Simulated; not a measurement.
```yaml
crystal:
  periodic: [false, false, false]
  atoms:
    - {symbol: Ga, position_ang: [0.958385, -2.182521, -0.130932]}
    - {symbol: O, position_ang: [-0.367251, -1.583628, 0.890532]}
    - {symbol: H, position_ang: [-0.561512, -0.653263, 0.753958]}
    - {symbol: C, position_ang: [1.596261, -4.014269, -0.095435]}
    - {symbol: Cl, position_ang: [1.802163, -0.677312, -1.423504]}
    - {symbol: H, position_ang: [1.010715, -4.606959, 0.606775]}
    - {symbol: H, position_ang: [2.645871, -4.032294, 0.201951]}
    - {symbol: H, position_ang: [1.520038, -4.450603, -1.092390]}
basis:
  gaussian: {orbitals: def2-TZVPP}
hamiltonian: {xc: pbe0, dispersion: d4}
output: {orbitals: {seedname: orbitals}}
```

Work out the structure from the coordinates.

Formula CH4ClGaO. Coordination: 1 Ga trigonal planar; 1 O bent; 1 C tetrahedral.

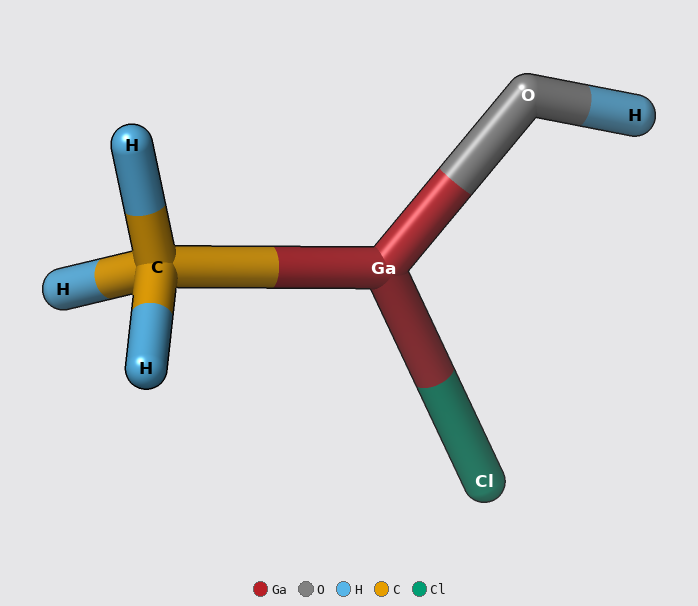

Figure made from data computed with an electronic-structure code.

Timing: the PBE0-D4/def2-TZVPP run behind this (8 atoms in its input) took 4.8 s of wall time on one NVIDIA H100 GPU, with 4 threads (processor not recorded). The GPU was shared, so the time is rough. The program was a development build.
